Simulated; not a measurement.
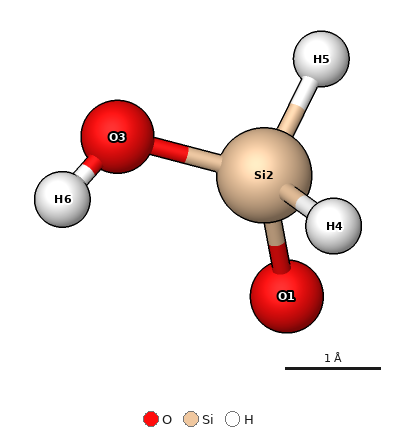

Figure 1. The structure as given in the input (ball-and-stick view, seen at a tilt; atoms are numbered from 1 in the order of the input).

Single-point calculation, with input and output: SiH3O2

- system: SiH3O2, multiplicity 2
- method: MP2/def2-TZVP, UHF

The geometry comes from this level: PBE0-D4/def2-TZVP.

## Input
```yaml
crystal:
  periodic: [false, false, false]
  atoms:
    - {symbol: O, position_ang: [-1.671900, -0.490300, 0.111200]}
    - {symbol: Si, position_ang: [-0.205500, 0.160400, -0.263400]}
    - {symbol: O, position_ang: [0.949700, 0.110200, 0.888500]}
    - {symbol: H, position_ang: [0.117000, -0.700300, -1.441700]}
    - {symbol: H, position_ang: [-0.353500, 1.594200, -0.594000]}
    - {symbol: H, position_ang: [1.206400, -0.738300, 1.253100]}
basis:
  gaussian: {orbitals: def2-TZVP}
magnetization: {spin_polarized: true, initial_magnetization: 1}
correlation: {method: mp2, frozen_orbitals: {H: 0, O: 1, Si: 5}}
accuracy: high
```

Machine: 1 thread of Arm Neoverse V2, 112 GiB of memory available, shared host.

Run as:
```bash
dft run run.yaml --threads 1 --pin off --max-ram 2610MiB --events-out events.jsonl --progress --plain --runs-dir runs
```

## Output
```
Functional definition: HF
  name "HF"
  exchange = exact_x
  correlation = 0
2044 factors; integrals over basis functions are off by at most 3.1e-9 eV
mean field evaluation 1: about -11978.5263 eV, gradient 3.7e1 eV
mean field evaluation 2: about -11978.5403 eV, gradient 3.7e1 eV
mean field evaluation 4: about -11986.2008 eV, gradient 6.6e0 eV
mean field evaluation 8: about -11987.3052 eV, gradient 4.7e-1 eV
mean field evaluation 16: about -11987.3165 eV, gradient 2.8e-8 eV
mean field evaluation 32: about -11986.8557 eV, gradient 3.7e0 eV
mean field evaluation 64: about -11987.3159 eV, gradient 3.5e-2 eV
mean field -11987.31649600 eV, -440.5257559332 hartree, gradient 1.5e-8 eV, S^2 0.757762; 5 other end points of the search recorded, 0 dependent functions left out
7 core orbitals not correlated: weight in the atoms' cores, before any rotation towards them, 1.000 or more for the frozen orbitals, at most 0.000 for the correlated occupied ones
reference -11987.31649600 eV, -440.5257559332 hartree; 10, 9 occupied and 100, 101 virtual orbitals, 2044 factors
second order -14.63968959 eV of doubles, -0.00000000 eV of singles
Total energy: -12001.95618559 eV, -441.0637546024 hartree
```

## Key numbers

| quantity | value |
| --- | --- |
| outcome | converged |
| total energy | −441.063755 hartree |
| SCF energy | −440.525756 hartree |
| MP2 energy | −441.063755 hartree |
| correlation energy | −0.537999 hartree |
| basis functions | 117 |
| ⟨S²⟩ | 0.758 |
| SCF solution under orbital rotations | stable |
| wall time | 13 s |
| peak memory | 0.34 GiB |
